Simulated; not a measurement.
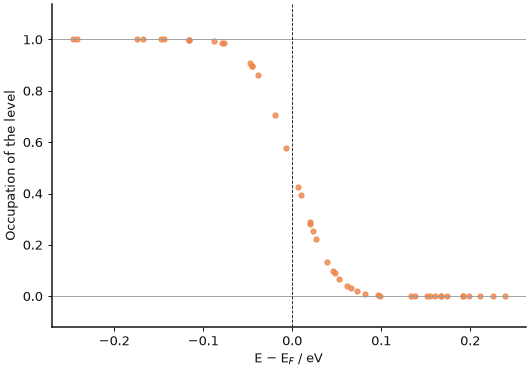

Occupations of the one-electron levels of the k mesh against their energy, from a run on ThH$_{2}$, space group I4/mmm, 3 atoms in the cell, with the program.

**Which smearing scheme was used (Fermi-Dirac, Gaussian, Methfessel-Paxton or cold), and about what width?**

Gaussian smearing with a width of 0.05 eV. The occupations stay between 0 and 1 and die off fast, as an error function; the slope at the Fermi level is 1/(√π × width).

Cost: the run behind this (3 atoms in its input) took 13 s on 4 threads of Arm Neoverse V2, with a peak memory of 0.61 GiB. The host was shared, and the program was a development build.
